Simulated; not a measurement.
**C₃H₉Al: density, localisation and related maps**

The calculation's input:

```
crystal:
  periodic: [false, false, false]
  atoms:
    - {symbol: C, position_ang: [-0.510771, 1.702586, -0.824922]}
    - {symbol: C, position_ang: [1.219019, -0.024291, 1.538107]}
    - {symbol: C, position_ang: [-0.700241, -1.690327, -0.720261]}
    - {symbol: Al, position_ang: [0.007052, -0.004416, -0.005834]}
    - {symbol: H, position_ang: [0.378056, 2.276808, -1.141167]}
    - {symbol: H, position_ang: [-1.036859, 2.343369, -0.094756]}
    - {symbol: H, position_ang: [-1.167343, 1.593061, -1.702558]}
    - {symbol: H, position_ang: [1.588366, 0.972833, 1.825614]}
    - {symbol: H, position_ang: [2.097843, -0.664791, 1.345610]}
    - {symbol: H, position_ang: [0.718828, -0.459896, 2.421657]}
    - {symbol: H, position_ang: [-0.463782, -1.796390, -1.793855]}
    - {symbol: H, position_ang: [-1.802723, -1.712126, -0.653034]}
    - {symbol: H, position_ang: [-0.319361, -2.585911, -0.204360]}
basis:
  gaussian: {orbitals: def2-TZVPD}
hamiltonian: {xc: {name: PBE0}}
output: {forces: true, orbitals: {seedname: orbitals}}
```

Command:

```sh
dft run input.yaml --threads 2 --pin off --max-ram 5220MiB --events-out events.jsonl --progress --plain --runs-dir runs
```

Geometry: PBE0-D4/def2-SVP.

The calculation used isolated molecule in a Gaussian basis; Kohn-Sham density functional theory, functional PBE0.

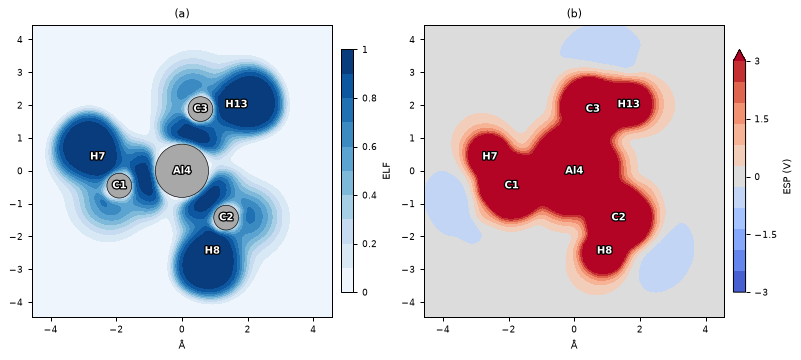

Figure 1. (a) electron localisation function; (b) molecular electrostatic potential on the plane of atoms Al4, C3 and H13. Grey discs cover the atomic cores in the ELF map.

> Interpret the plot.

The section cuts through C, Al and H sites.
C–Al (1.96 Å): the ELF peaks at about 0.95 between the atoms, as expected for a shared but strongly polarised pair.
C–H (1.10 Å): the ELF climbs to about 1 towards the hydrogen, as it does in any bond to H; a covalent bond by its length.
In this plane, outside the dense part of the molecule, the potential is most negative (−0.6 V) near C1, C2 and C3.

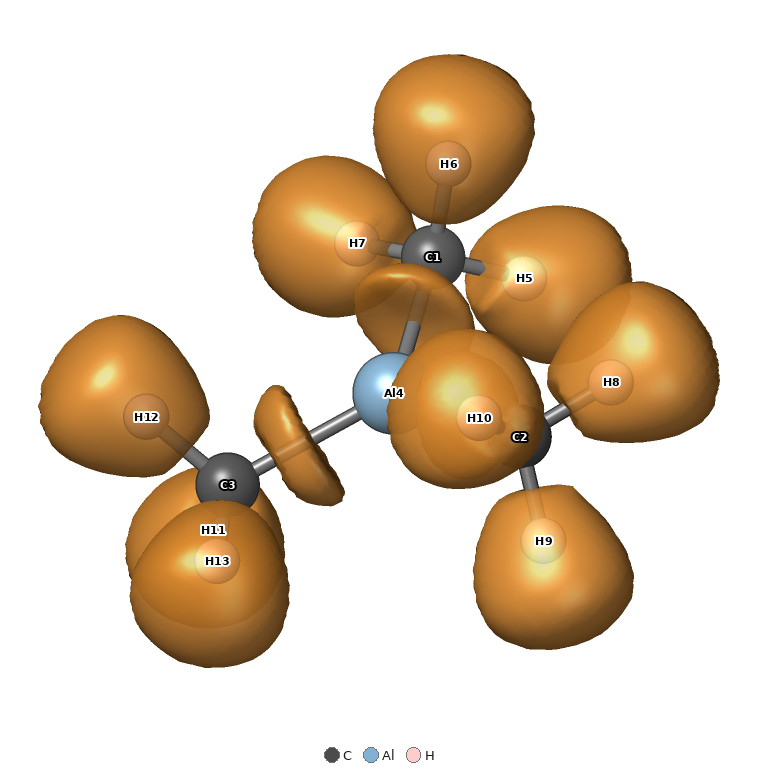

Figure 2. Isosurface of the ELF at 0.85 (orange), seen at an oblique angle. Only the valence region is drawn (cores and ρ < 0.01 e/Å³ removed).

> Describe the localisation domains.

The ELF exceeds this value in three regions between bonded Al–C atoms (shared pairs) and nine regions around hydrogen nuclei.

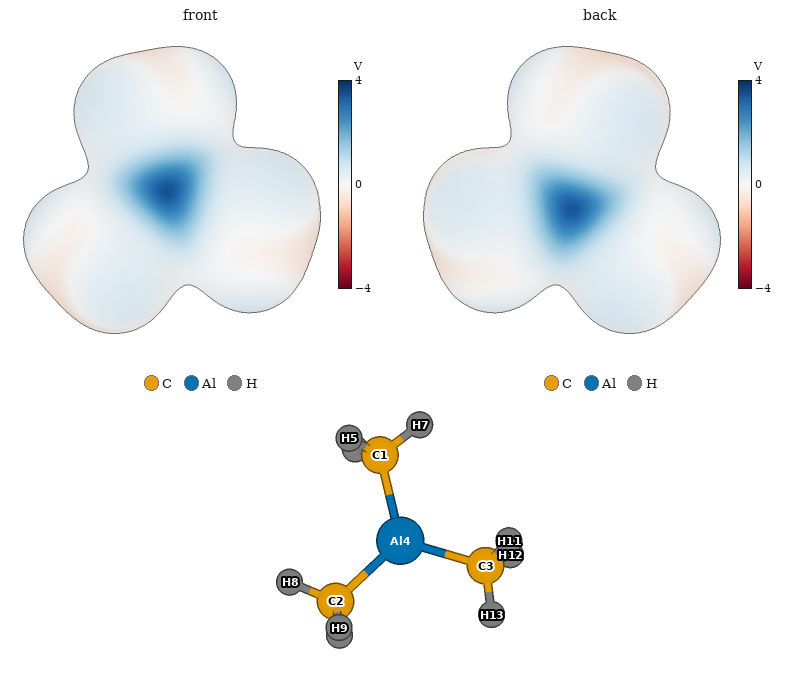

Figure 3. The molecular electrostatic potential painted on the density surface at 0.002 e/bohr³, seen from the front and from behind; the colour scale runs from red (negative) to blue (positive). The bare structure is drawn below in the same view.

> Describe the electrostatic potential map.

The most negative region (about −0.5 V) lies over C1, C2 and C3, the most positive (about +3.2 V) over Al4.

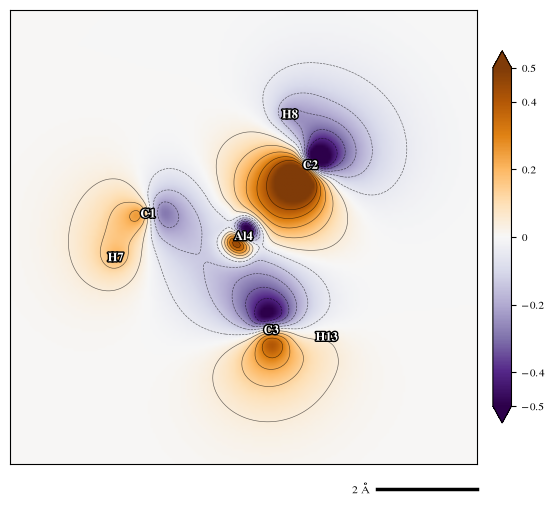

Figure 4. The HOMO on the plane of atoms C1, Al4 and C3 (values in Å⁻³ᐟ²; the overall sign is arbitrary).

> Describe this orbital and give its energy.

By Hirshfeld shares it lies mainly on C2 (about 40 %), Al4 (about 20 %) and C3 (about 15 %). It is one of a degenerate set, so its orientation is arbitrary. Its energy is −7.55 eV.

Run time: the run behind this (13 atoms in its input) took 6.9 s on 2 threads of Arm Neoverse V2. The host was shared, so the time is rough. The program was a development build.
